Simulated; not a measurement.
**Single-point calculation, with input and output: TmAs2P**

TmAs2P (P4/nmm, 8 atoms in the cell), set up with DFT, PBE, plane waves, PAW.

The structure is a generated one, with these elements put on the sites of a known structure type; it need not be a known phase.

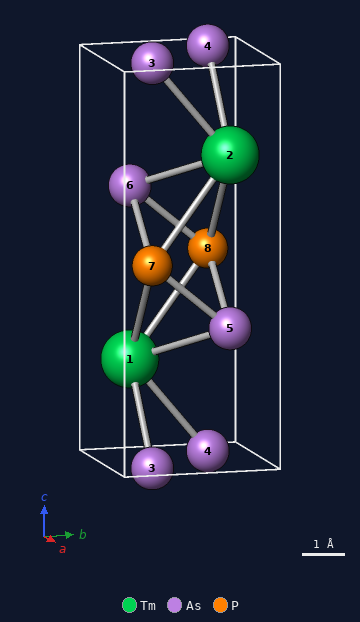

**Figure 1.** The structure (ball-and-stick view of the cell of the calculation, seen slightly off an axis; atoms are numbered from 1 in the order of the input).

What the run reported:

| quantity | value |
| --- | --- |
| outcome | refused by the program |
| space group (tolerance 0.01 Å) | P4/nmm (129) |
| hardware | 1 thread of Arm Neoverse V1, 24 GiB of memory available, shared host |

What went wrong:

A setting was made wrong on purpose: a misspelt key (`kpoints.mp_grid`). The program refused the input: “YAML parse error: error: line 16 column 3: unknown field `mp-grid`, expected one of mp_grid, list, band_path, initial_grid, further_shifts --> <input>:16:3 | 14 | - { symbol: P, position: [0.25, 0.75, 0.5] } 15 | kpoints: 16 | mp-grid: { grid: [5, 5, 2], shift: [0, 0, 0] } | ^ unknown field `mp-grid`, expected one of …”

Input file:
```yaml
crystal:
  lattice:
    - [3.92391102, 0.0, 0.0]
    - [0.0, 3.92391102, 0.0]
    - [0.0, 0.0, 9.95537158]
  atoms:
    - { symbol: Tm, position: [0.25, 0.25, 0.23632], spin: 1.3 }
    - { symbol: Tm, position: [0.75, 0.75, 0.76368], spin: -1.3 }
    - { symbol: As, position: [0.75, 0.25, 0.0] }
    - { symbol: As, position: [0.25, 0.75, 0.0] }
    - { symbol: As, position: [0.75, 0.75, 0.33565] }
    - { symbol: As, position: [0.25, 0.25, 0.66435] }
    - { symbol: P, position: [0.75, 0.25, 0.5] }
    - { symbol: P, position: [0.25, 0.75, 0.5] }
kpoints:
  mp-grid: { grid: [5, 5, 2], shift: [0, 0, 0] }
magnetization:
  spin_polarized: true
scf:
  occupations: { method: gaussian, width: 0.0384 }
  max_iter: 60
hamiltonian:
  pseudopotentials: { kind: paw }
  xc: pbe
basis:
  ecutwfc: 420
output:
  forces: true
  stress: true
  eigenvalues: true
```

Command:
```bash
dft run input.yaml --threads 1 --pin off --max-ram 2560MiB --backend cpu --events-out ev --progress --plain --runs-dir out
```

The program's output:
```
Error: YAML parse error: error: line 16 column 3: unknown field `mp-grid`, expected one of mp_grid, list, band_path, initial_grid, further_shifts
  --> <input>:16:3
   |
14 |     - { symbol: P, position: [0.25, 0.75, 0.5] }
15 | kpoints:
16 |   mp-grid: { grid: [5, 5, 2], shift: [0, 0, 0] }
   |   ^ unknown field `mp-grid`, expected one of mp_grid, list, band_path, initial_grid, further_shifts
17 | magnetization:
18 |   spin_polarized: true
   |
```

Time and hardware: the run behind this (8 atoms in its input) lasted 0.02 s of wall time on one thread of Arm Neoverse V1. The machine was shared, so the time is rough. The program was a development build.
